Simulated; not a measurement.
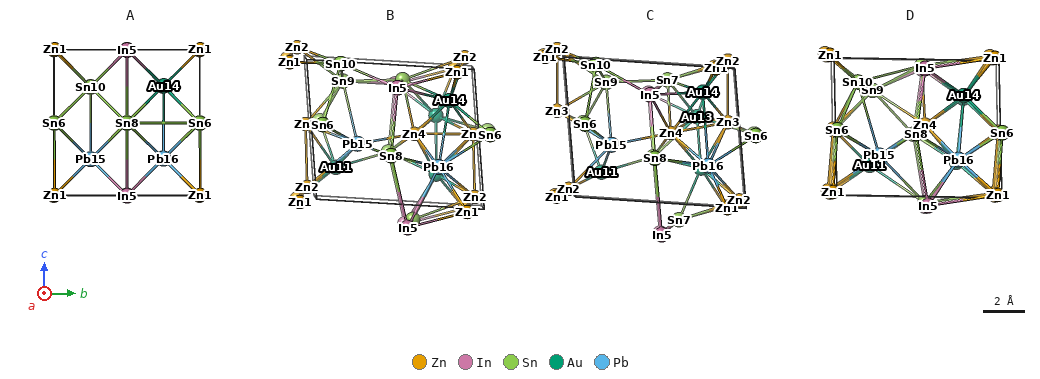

4 geometries from one relaxation of solid Zn$_{4}$InSn$_{5}$Pb$_{2}$Au$_{4}$ (a generated structure, set up in P1) (coarse preliminary run), in shuffled order. The picture is a ball-and-stick view of the cell of the calculation, seen along the a axis.

Case: elements placed on the bcc lattice with unlike neighbours.

Level of theory: DFT PBE, scalar-relativistic, plane waves, PAW. Set-up: plane-wave cutoff 420 eV; k-point mesh 2 × 2 × 2; occupations gaussian; smearing width 0.1 eV; mesh shifted by (0.5, 0.5, 0.5); no spin polarisation; cell and atoms relaxed; force threshold 0.04 eV/Å; at most 50 steps.

> Put them in the order of the run, from the start to the converged end.

A, D, B, C. They are steps 0, 7, 15, 29, at +271 meV per atom, +78.3 meV per atom, +15.7 meV per atom relative to the last. Over 27 accepted moves (29 points after the start) the energy falls by 271 meV per atom. Largest force component: 1.3 eV/Å at the start, 0.035 eV/Å at the end. Pressure: 1.32 GPa at the start and −0.09 GPa at the end. The SCF was repeated twice at an unchanged geometry on a basis and grid sized afresh for the cell, which shifted the energy by 4.6 meV per atom at most. The largest move relative to the cell is that of a Sn atom, 1.74 Å along [1 −1 3]. Largest moves by element: Sn 1.74 Å, In 1.63 Å, Pb 1.43 Å, Au 1.19 Å, Zn 1.13 Å. The volume changes by +5.4 %, with a 7.142 → 6.727 Å (−5.8 %), b 7.142 → 8.394 Å (+17.5 %), c 7.142 → 6.880 Å (−3.7 %), α 90.0° → 98.6°, β 90.0° → 91.3°, γ 90.0° → 88.7°. Some distances before and after: Sn–Sn 3.108 → 5.719 Å, In–Pb 3.099 → 5.532 Å, Au–Sn 5.138 → 2.892 Å, Sn–Zn 3.031 → 5.261 Å. Among the angles between lasting bonds that change: Zn–Sn–Sn 71.0° → 139.7°, Sn–Sn–Sn 178.3° → 114.8°, Zn–Pb–Zn 70.6° → 132.0°. The space group stays P1 (No. 1). The run took 2.7 min on 4 threads of Intel(R) Xeon(R) 6975P-C (Granite Rapids) (shared host), peak memory 1.5 GiB.

Limits of the set-up: the k-point mesh is coarse for a cell with partly filled bands.
